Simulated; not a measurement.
# Single-point calculation, with input and output: TaO3

The run: single-point calculation of TaO3 (8 atoms in the cell). Method and program: DFT PBE, scalar-relativistic, plane waves, PAW, spin-polarised.

The structure was made by swapping elements on the sites of another compound; it need not be a known phase. It belongs to a series of runs on one base structure; here: AlF3 type (R-3c, No. 167). Figures and captions count atoms from 1; the log counts them from 0 in places.

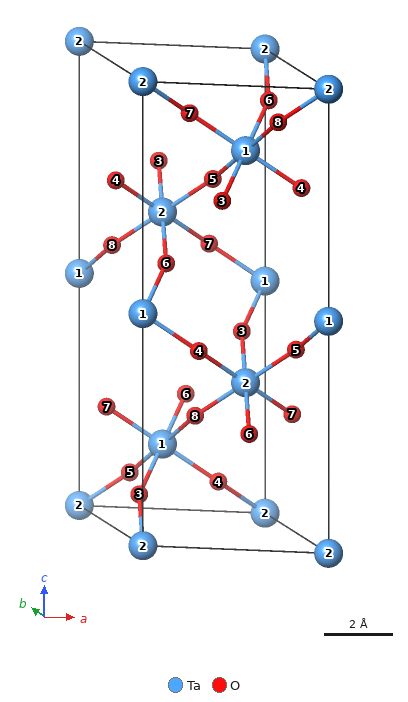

The structure as given in the input (ball-and-stick view of the cell 3 times as large as that of the calculation, set on its symmetry axes, seen slightly off an axis; atoms are numbered from 1 in the order of the input). Near neighbours in the crystal (not all of them lie inside the picture): Ta has 6 O at 2.05 Å; O has 2 Ta at 2.05 Å.

Input file
```yaml
crystal:
  lattice:
    - [2.8148784584, 1.6251708356, 4.737113443]
    - [-2.8148784584, 1.6251708356, 4.737113443]
    - [0.0, -3.2503416714, 4.737113443]
  atoms:
    - { symbol: Ta, position: [0.5, 0.5, 0.5], spin: 1.0 }
    - { symbol: Ta, position: [0.0, 0.0, 0.0], spin: 1.0 }
    - { symbol: O, position: [0.1775, 0.3225, 0.75] }
    - { symbol: O, position: [0.75, 0.1775, 0.3225] }
    - { symbol: O, position: [0.3225, 0.75, 0.1775] }
    - { symbol: O, position: [0.8225, 0.6775, 0.25] }
    - { symbol: O, position: [0.25, 0.8225, 0.6775] }
    - { symbol: O, position: [0.6775, 0.25, 0.8225] }
basis:
  ecutwfc: 420
kpoints:
  mp_grid: { grid: [6, 6, 6] }
hamiltonian:
  xc: pbe
scf:
  occupations: { method: gaussian, width: 0.1 }
  lower_state_search: "off"
output:
  forces: true
  stress: true
  eigenvalues: true
  populations: true
magnetization:
  spin_polarized: true
```

Launched with:
```bash
dft run input.yaml --threads 1 --pin off --max-ram 2560MiB --backend cpu --events-out ev --progress --plain --runs-dir out
```

What the program printed
```
Engine: dft, aarch64-unknown-linux-gnu
Pseudopotentials: kind: paw
Pseudopotential: Ta, paw, valence charge 13, recommended cutoff 420 eV (normal), Ta.paw
Pseudopotential: O, paw, valence charge 6, recommended cutoff 420 eV (normal), O.paw
Functional definition: PBE
  parameter kappa = 0.804
  parameter beta = 0.06672455060314922
  exchange = pbe_x(kappa = kappa, mu = beta*pi^2/3)
  correlation = pbe_c(beta = beta)
Crystal: 8 atoms, lattice volume = 130.024 Å³
Basis set: ecut = 420 eV, 2565 PW (Γ), exchange–correlation on 80×80×80 points (8 copies of the dense FFT grid, shifted against one another)
Bands: 40, of which v1, the nominal top of the filled ones, is band 31 counted from 1 (30 counted from 0)
Symmetry: 12 space group operations
Space group: R-3c (ITA 167), of the structure as read, at distance tolerance 5.1e-5 Å
Magnetic group: BNS 167.103 (UNI 1333), of the structure as read, at distance tolerance 5.1e-5 Å
k-points: 32 of 216
Non-local potential: Ta, projectors of the file, l = 0: 3, l = 1: 2, l = 2: 2, l = 3: 1
Non-local potential: O, projectors of the file, l = 0: 2, l = 1: 2, l = 2: 1
PAW form: soft (Blöchl's): semilocal exchange-correlation on the pseudo side does not see the compensation charge
PAW one-centre angular grid: Ta, 590 points (default); XC on 64 Gauss nodes
PAW one-centre angular grid: O, 110 points (default); XC on 64 Gauss nodes
Initial density: superposition of atomic densities (chi_scale 0.1, normalization cell, long waves kept (reshape's long-wave potential 0.01 eV rms))
Starting moments: Σ|m| = 2 μB on 2 of 8 sites
Initial wavefunctions: pseudopotential atomic-orbital guess
Functional: x = pbe(κ = 0.804, μ = 0.2195149727645171), c = pbe(β = 0.06672455060314922)
SCF iter   1: F=—  HF=-23271.206384 eV  |F-HF|=—  |Δ(HF+E_count)|=         —  Δρ=3.73e-2 (↑2.88e-2 ↓3.73e-2)  dr2=2.00e0  dr2_m=6.44e-1  M=0.162 μB ∫|m|=0.251 μB  β_m=0.30  ethr=3.10e-3  ⟨swp⟩=5.2  Hψ=10231  notcnv=0
preconditioner: auto → Kerker (q_TF=auto, 2.411 Å⁻¹)  [metal: Δε(μ)=0.007 eV  Ē_g=10.519 eV  σ=0.100 eV  W_gap=0.04  n_scr=26 (ndim 8)  ℏωp=22.1 eV  f_vac=0.116  D(μ)=10.87/eV (n_scr^D=136)]
spin=Collinear: Kerker preconditioning applied to the charge; magnetization (m = ρ↑ − ρ↓) channel mixes plain (no charge-response kernel on spin).
SCF iter   2: F=—  HF=-23271.150747 eV  |F-HF|=—  |Δ(HF+E_count)|=   5.56e-2  Δρ=2.76e-2 (↑2.03e-2 ↓2.76e-2)  dr2=1.07e0  dr2_m=3.29e-1  M=0.108 μB ∫|m|=0.206 μB  β_m=0.30  ethr=3.10e-3  ⟨swp⟩=1.0  Hψ=3072  notcnv=0
SCF iter   3: F=—  HF=-23271.065006 eV  |F-HF|=—  |Δ(HF+E_count)|=   8.57e-2  Δρ=1.54e-2 (↑1.14e-2 ↓1.54e-2)  dr2=2.08e-1  dr2_m=1.68e-1  M=0.064 μB ∫|m|=0.174 μB  β_m=0.30  ethr=1.72e-3  ⟨swp⟩=3.0  Hψ=4293  notcnv=0  defer=33
SCF iter   4: F=—  HF=-23271.072054 eV  |F-HF|=—  |Δ(HF+E_count)|=   7.05e-3  Δρ=9.15e-3 (↑9.15e-3 ↓8.82e-3)  dr2=4.08e-2  dr2_m=8.73e-2  M=0.026 μB ∫|m|=0.148 μB  β_m=0.30  ethr=3.36e-4  ⟨swp⟩=2.3  Hψ=4008  notcnv=0  defer=102
SCF iter   5: F=—  HF=-23271.097161 eV  |F-HF|=—  |Δ(HF+E_count)|=   2.51e-2  Δρ=6.63e-3 (↑6.63e-3 ↓6.30e-3)  dr2=2.38e-2  dr2_m=4.54e-2  M=-0.006 μB ∫|m|=0.138 μB  β_m=0.30  ethr=6.59e-5  ⟨swp⟩=1.0  Hψ=2982  notcnv=0  defer=128
SCF iter   6: F=—  HF=-23271.117219 eV  |F-HF|=—  |Δ(HF+E_count)|=   2.01e-2  Δρ=4.64e-3 (↑4.51e-3 ↓4.64e-3)  dr2=2.97e-3  dr2_m=2.37e-2  M=-0.036 μB ∫|m|=0.135 μB  β_m=0.30  ethr=3.83e-5  ⟨swp⟩=2.0  Hψ=3289  notcnv=0  defer=128
SCF iter   7: F=—  HF=-23271.125089 eV  |F-HF|=—  |Δ(HF+E_count)|=   7.87e-3  Δρ=3.36e-3 (↑3.28e-3 ↓3.36e-3)  dr2=1.57e-3  dr2_m=1.26e-2  M=-0.066 μB ∫|m|=0.143 μB  β_m=0.30  ethr=4.78e-6  ⟨swp⟩=1.7  Hψ=2517  notcnv=0  defer=128
SCF iter   8: F=—  HF=-23271.131534 eV  |F-HF|=—  |Δ(HF+E_count)|=   6.44e-3  Δρ=2.43e-3 (↑2.41e-3 ↓2.43e-3)  dr2=1.16e-4  dr2_m=6.94e-3  M=-0.097 μB ∫|m|=0.158 μB  β_m=0.30  ethr=2.53e-6  ⟨swp⟩=2.0  Hψ=3624  notcnv=0  defer=128
Mixer restart at iter 8: flushing history
spin-set hold released at iteration 8 (site moments contracting): the magnetisation degrees of freedom join the quasi-Newton model from the next iteration; the mixer history was flushed
SCF iter   9: F=—  HF=-23271.133239 eV  |F-HF|=—  |Δ(HF+E_count)|=   1.70e-3  Δρ=1.89e-3 (↑1.88e-3 ↓1.89e-3)  dr2=7.48e-5  dr2_m=4.21e-3  M=-0.131 μB ∫|m|=0.181 μB  β_m=0.65  ethr=1.87e-7  ⟨swp⟩=2.4  Hψ=3870  notcnv=0  defer=128
SCF iter  10: F=—  HF=-23271.137200 eV  |F-HF|=—  |Δ(HF+E_count)|=   3.96e-3  Δρ=1.95e-3 (↑1.95e-3 ↓1.94e-3)  dr2=8.08e-6  dr2_m=4.51e-3  M=-0.332 μB ∫|m|=0.363 μB  β_m=0.82  ethr=1.21e-7  ⟨swp⟩=3.2  Hψ=5067  notcnv=0  defer=128
SCF iter  11: F=—  HF=-23271.135210 eV  |F-HF|=—  |Δ(HF+E_count)|=   1.99e-3  Δρ=8.91e-4 (↑8.91e-4 ↓8.66e-4)  dr2=1.15e-5  dr2_m=9.17e-4  M=-0.149 μB ∫|m|=0.165 μB  β_m=0.91  ethr=1.30e-8  ⟨swp⟩=3.1  Hψ=5883  notcnv=0  defer=128
SCF iter  12: F=—  HF=-23271.134749 eV  |F-HF|=—  |Δ(HF+E_count)|=   4.60e-4  Δρ=1.07e-4 (↑7.37e-5 ↓1.07e-4)  dr2=6.23e-6  dr2_m=8.58e-6  M=-0.014 μB ∫|m|=0.016 μB  β_m=0.96  ethr=1.30e-8  ⟨swp⟩=3.0  Hψ=5737  notcnv=0  defer=128
SCF iter  13: F=—  HF=-23271.134733 eV  |F-HF|=—  |Δ(HF+E_count)|=   1.67e-5  Δρ=3.74e-5 (↑3.74e-5 ↓2.98e-5)  dr2=5.30e-6  dr2_m=7.06e-8  M=-0.001 μB ∫|m|=0.001 μB  β_m=0.82  ethr=1.00e-8  ⟨swp⟩=2.0  Hψ=3723  notcnv=0  defer=128
SCF iter  14: F=—  HF=-23271.134735 eV  |F-HF|=—  |Δ(HF+E_count)|=   2.31e-6  Δρ=8.82e-6 (↑8.12e-6 ↓8.82e-6)  dr2=2.75e-7  dr2_m=1.57e-8  M=0.000 μB ∫|m|=0.000 μB  β_m=0.91  ethr=8.54e-9  ⟨swp⟩=2.0  Hψ=3688  notcnv=0  defer=128
iter 15 did not close the SCF: its close was put off for a magnetic moment that had not settled (scf_convergence_deferred on its scf_iter line)
SCF iter  15: F=-23271.134736 eV  HF=-23271.134736 eV  |F-HF|=1.47e-8  |Δ(HF+E_count)|=   7.61e-7  Δρ=5.19e-6 (↑5.19e-6 ↓4.73e-6)  dr2=5.04e-8  dr2_m=1.32e-9  M=0.000 μB ∫|m|=0.000 μB  β_m=0.83  ethr=1.61e-10  ⟨swp⟩=9.8  Hψ=9352  notcnv=0
iter 16 did not close the SCF: its close was put off for a magnetic moment that had not settled (scf_convergence_deferred on its scf_iter line)
SCF iter  16: F=-23271.134736 eV  HF=-23271.134736 eV  |F-HF|=3.22e-9  |Δ(HF+E_count)|=   1.80e-8  Δρ=1.27e-6 (↑1.27e-6 ↓1.17e-6)  dr2=9.39e-9  dr2_m=2.66e-10  M=0.000 μB ∫|m|=0.000 μB  β_m=0.91  ethr=8.13e-11  ⟨swp⟩=2.4  Hψ=7357  notcnv=0
iter 17 did not close the SCF: its close was put off for a magnetic moment that had not settled (scf_convergence_deferred on its scf_iter line)
SCF iter  17: F=-23271.134736 eV  HF=-23271.134736 eV  |F-HF|=2.84e-10  |Δ(HF+E_count)|=   4.01e-9  Δρ=4.81e-7 (↑3.69e-7 ↓4.81e-7)  dr2=1.22e-9  dr2_m=6.22e-11  M=-0.000 μB ∫|m|=0.000 μB  β_m=0.96  ethr=1.51e-11  ⟨swp⟩=1.3  Hψ=6647  notcnv=0
SCF iter  18: F=-23271.134736 eV  HF=-23271.134736 eV  |F-HF|=4.00e-11  |Δ(HF+E_count)|=  5.82e-10  Δρ=1.15e-7 (↑1.14e-7 ↓1.15e-7)  dr2=7.91e-12  dr2_m=1.30e-11  M=-0.000 μB ∫|m|=0.000 μB  ethr=1.97e-12  ⟨swp⟩=1.0  Hψ=6429  notcnv=0
WARN: the starting moments were not kept: the SCF closed with an absolute magnetisation of 1.9e-5 μB, where they sum to 2 μB in size (2 sites). That is at most 0.1 of that sum. Measured as dr2_m measures the in/out step, that magnetisation stands 7.8e-11 eV from none, at or under the dr2_threshold of 1.0e-7 eV: it is no larger than a step whose dr2_m would equal this threshold. The system may hold no moment; this SCF shows only that its start led to no more than that. To try another start: raise the starting moments (crystal.atoms[].spin, magnetization.per_species, magnetization.initial_magnetization, or on a non-collinear deck that types none of these the spinor_matrix: blocks that start its atoms; where the total moment is fixed, keep their sum and leave initial_magnetization as it is; typed ones take the place of any that the run laid by itself, positive ones on a crystal's lanthanoids without a Hubbard term where scf.initial_density.shell_occupations: [] is typed) or, if the notice of its spin-set hold's release reads "site moments contracting" or "site moments show no strong build", lengthen the hold (scf.mixing.spin_hold: { on: { confirm: 4 } }). Each may lead to a state that holds a moment. A second SCF, from the converged charge density, with the starting moments and any scf.initial_density.shell_occupations laid on it anew, would have followed, and was not run: the deck does not ask for one (magnetization.retry_lost_moments is false, the default). To let it run, set magnetization.retry_lost_moments: true and run the deck again, where that key's refused combinations let it; where memory then withholds it, that run's warning says so.
The SCF converged. Along the directions that its mixing steps explored, a Ritz value of the dielectric operator 1 − χ₀K read negative at each of the last 4 readings (its real part and the size of its imaginary part sum to between -0.75 and -0.75).
SCF 1 converged in 18 iterations: F = -23271.134736 eV  dr2 = 7.91e-12
  greatest PAW one-centre occupation: 0.999 electrons in one spin orbital (limit 2), on the Ta atom at site 0 (counted from 0), in its partial waves of l = 0
```

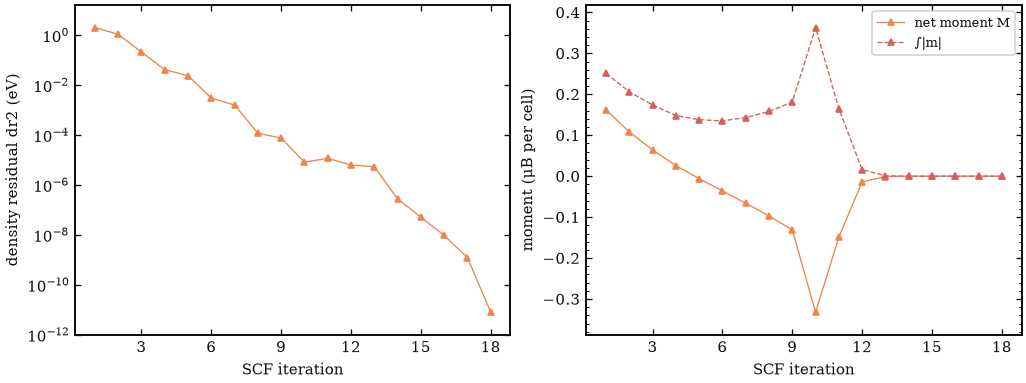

Convergence of the self-consistent field: density residual dr2 and magnetic moment against the SCF iteration. The residual falls almost steadily, with no more than small rises. The net moment goes from 0.2 to 0.0 μB per cell, and ∫|m| falls to zero.

```
No search for a lower state was made along the close's negative reading: the deck asks for none (scf.lower_state_search: off) (following: asked_to_warn; scf.lower_state_search in the input reference).
SCF converged after 18 iterations
Magnetization: -0.0000 μB (31.0000 up, 31.0000 down)
Absolute magnetization: 0.0000 μB (∫|ρ↑−ρ↓|, with the PAW one-centre terms)
Spin contamination: 0.0000 ħ² per cell (⟨S²⟩ above its minimum at these occupations)
Per-site moments (μB) at R_I (Å): [(1.447266282169373e-7, 0.8464081785476915), (1.447266281708287e-7, 0.8464081785476917), (-2.817504368300937e-6, 0.8464081785476917), (-2.817504368379584e-6, 0.8464081785476915), (-2.817504368292326e-6, 0.8464081785476918), (-2.8175043683702994e-6, 0.8464081785476918), (-2.8175043682878073e-6, 0.8464081785476918), (-2.8175043684073855e-6, 0.8464081785476918)]
Free energy (F): -23271.134736 eV
Harris-Foulkes:  -23271.134736 eV  (|F-HF|=4.00e-11)
Internal energy: -23271.080863 eV  (E = F + TS)
E sigma→0 (E₀):  -23271.107800 eV
Entropy (-TS):   -0.053872 eV (-6.734 meV/atom)
Fermi energy:    3.453415 eV
--- Per-component energies (eV) ---
  E_band       = -725.804007
  E_kinetic    = 1742.887579
  E_local      = -4977.124049  (includes V_loc(G=0)·N_el)
  E_nonlocal   = 313.202332
  E_hartree    = 1791.784716
  E_xc         = -866.333214
  E_vxc        = -954.793328  (∫ρ·V_xc dr)
  E_paw        = -17736.174942  (= ΣΔE_a)
  E_vpaw       = -433.560840  (= ΣTr[D̂ρ^β])
  E_aug_tail   = 0.014899  (compensation charges beyond the density's cutoff)
  E_ewald      = -3539.338184
  E_smearing   = -0.053872  (= −TS)
  E_closure    = 0.000000  (closes the sum)
  Σ components = -23271.134736   (vs F -23271.134736, Δ=0.00e0)
--- Forces (eV/Å), atoms counted from 1 ---
  atom   1  Ta     0.00000000     0.00000000     0.00000000
  atom   2  Ta     0.00000000    -0.00000000    -0.00000000
  atom   3  O      0.88204100     0.00000000    -0.00000000
  atom   4  O     -0.44102050     0.76386992     0.00000000
  atom   5  O     -0.44102050    -0.76386992    -0.00000000
  atom   6  O     -0.88204100     0.00000000     0.00000000
  atom   7  O      0.44102050    -0.76386992    -0.00000000
  atom   8  O      0.44102050     0.76386992     0.00000000
  max |Σ_I F_I| component: 1.11e-16 eV/Å
--- Stress (GPa, compression-positive) ---
      -16.858701       0.000000       0.000000
        0.000000     -16.858701      -0.000000
        0.000000      -0.000000     -16.251833
  P = ⅓ Tr σ = -16.6564 GPa (-166.564 kbar)
--- Band table (eV; the first three rows and the last of 64) ---
  k-point 0 ↑: bands = ["-64.1815", "-64.1803", "-30.6184", "-30.6184", "-30.6113", "-30.5585", "-30.5585", "-30.5482", "-13.4600", "-12.8310", "-12.8310", "-12.0905", "-12.0829", "-12.0829", "-1.2218", "-1.1511", "-1.1511", "0.1029", "0.1151", "0.1151", "1.3964", "1.3964", "1.4949", "2.8819", "3.0670", "3.0670", "3.1534", "3.1534", "3.1600", "3.4301", "3.6391", "3.6391", "6.3926", "6.3926", "6.4514", "8.9384", "8.9384", "9.5619", "10.2184", "10.5492"]
  k-point 1 ↑: bands = ["-64.1815", "-64.1804", "-30.6146", "-30.6145", "-30.6071", "-30.5626", "-30.5625", "-30.5525", "-13.3785", "-12.7868", "-12.7862", "-12.1892", "-12.1448", "-12.1395", "-1.0357", "-0.9836", "-0.9824", "0.2085", "0.2295", "0.2358", "1.2099", "1.2602", "1.3411", "2.6343", "2.7047", "2.7407", "3.0280", "3.0564", "3.0979", "3.5002", "3.6158", "3.6258", "6.6847", "6.6850", "6.7413", "8.9921", "8.9950", "9.3655", "10.5825", "10.6264"]
  k-point 2 ↑: bands = ["-64.1812", "-64.1806", "-30.6038", "-30.6036", "-30.5957", "-30.5739", "-30.5736", "-30.5642", "-13.1495", "-12.6639", "-12.6608", "-12.4636", "-12.2909", "-12.2883", "-0.5388", "-0.5221", "-0.5123", "0.4942", "0.5565", "0.5781", "0.7566", "0.8543", "0.8781", "1.9092", "1.9610", "1.9740", "3.0261", "3.0430", "3.2091", "3.4453", "3.4832", "3.5301", "7.3113", "7.3590", "7.4106", "8.7201", "8.7611", "8.8510", "11.2049", "11.3290"]
  k-point 31 ↓: bands = ["-64.1809", "-64.1809", "-30.5887", "-30.5887", "-30.5887", "-30.5887", "-30.5803", "-30.5803", "-12.8265", "-12.8265", "-12.4777", "-12.4777", "-12.4777", "-12.4777", "0.1069", "0.1069", "0.1069", "0.1069", "0.1926", "0.1926", "1.0918", "1.0918", "1.2285", "1.2285", "1.2285", "1.2285", "3.2278", "3.2278", "3.2278", "3.2278", "3.2732", "3.2732", "8.0556", "8.0556", "8.2195", "8.2195", "8.2195", "8.2195", "12.3448", "12.3448"]
--- Löwdin populations: 8 sites ---
  site symbol       q [e]    m [muB]
     0     Ta     11.1774     0.0000
     1     Ta     11.1774     0.0000
     2      O      6.5634    -0.0000
     3      O      6.5634    -0.0000
     4      O      6.5634    -0.0000
     5      O      6.5634    -0.0000
     6      O      6.5634    -0.0000
     7      O      6.5634    -0.0000
  spilling = 0.004274 (of n_electrons = 62.000000)
```

File populations.tsv
```
# site	symbol	l	j	q_up	q_dn
# orbitals = lowdin
# n_electrons = 62.000000
# spilling = 0.004274
0	Ta	0_5S	-	0.990441	0.990441
0	Ta	0_6S	-	0.228972	0.228972
0	Ta	1_5P	-	2.993448	2.993448
0	Ta	2_5D	-	1.375862	1.375862
1	Ta	0_5S	-	0.990441	0.990441
1	Ta	0_6S	-	0.228972	0.228972
1	Ta	1_5P	-	2.993448	2.993448
1	Ta	2_5D	-	1.375862	1.375862
2	O	0_2S	-	0.894062	0.894062
2	O	1_2P	-	2.387614	2.387617
3	O	0_2S	-	0.894062	0.894062
3	O	1_2P	-	2.387614	2.387617
4	O	0_2S	-	0.894062	0.894062
4	O	1_2P	-	2.387614	2.387617
5	O	0_2S	-	0.894062	0.894062
5	O	1_2P	-	2.387614	2.387617
6	O	0_2S	-	0.894062	0.894062
6	O	1_2P	-	2.387614	2.387617
7	O	0_2S	-	0.894062	0.894062
7	O	1_2P	-	2.387614	2.387617
```

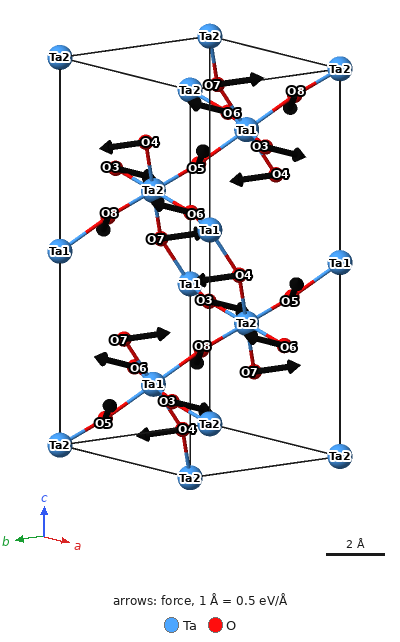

Forces on the atoms as black arrows (ball-and-stick view of the cell 3 times as large as that of the calculation, set on its symmetry axes, seen at an oblique angle; atoms are numbered from 1 in the order of the input). The largest act on all 6 O atoms (0.88 eV/Å). The geometry is not a stationary point of this energy.

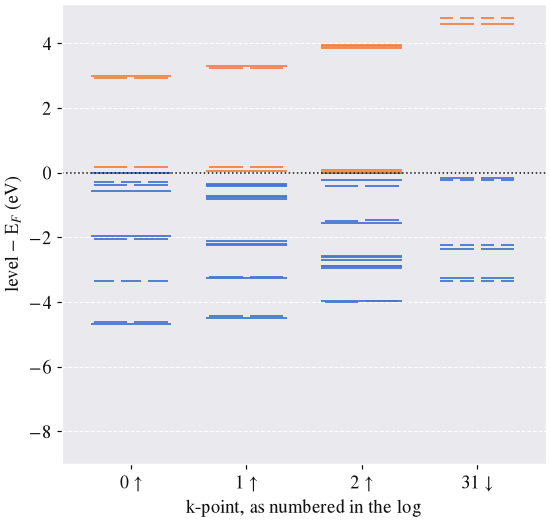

Kohn–Sham levels near the Fermi level (dotted) at the few k-points that the log prints; levels within 0.02 eV of each other stand side by side. The system is metallic on the full mesh.

Results in brief

| quantity | value |
| --- | --- |
| outcome | converged |
| space group (tolerance 0.01 Å) | R-3c (167) |
| electrons treated | 62 |
| free energy | −23271.1347 eV |
| Fermi energy | 3.453 eV |
| gap on the k-point mesh | none (metallic) |
| net moment of the cell | 0.00 μB |
| integrated absolute moment | 0.00 μB |
| pressure | −16.66 GPa |
| largest force (length of the vector) | 0.882 eV/Å |
| hardware | 1 thread of Arm Neoverse V2, 128 GiB of memory available, shared host |
| wall time | 38 s |
| peak memory | 0.52 GiB |

Remarks

The electronic state found may not be the lowest one. The program warns: a screening estimate came out negative during mixing; some starting moments were not kept. Spin–orbit coupling is left out, which matters for Ta. The cell is under a tension of 16.7 GPa at this level, so it is not at its equilibrium volume.
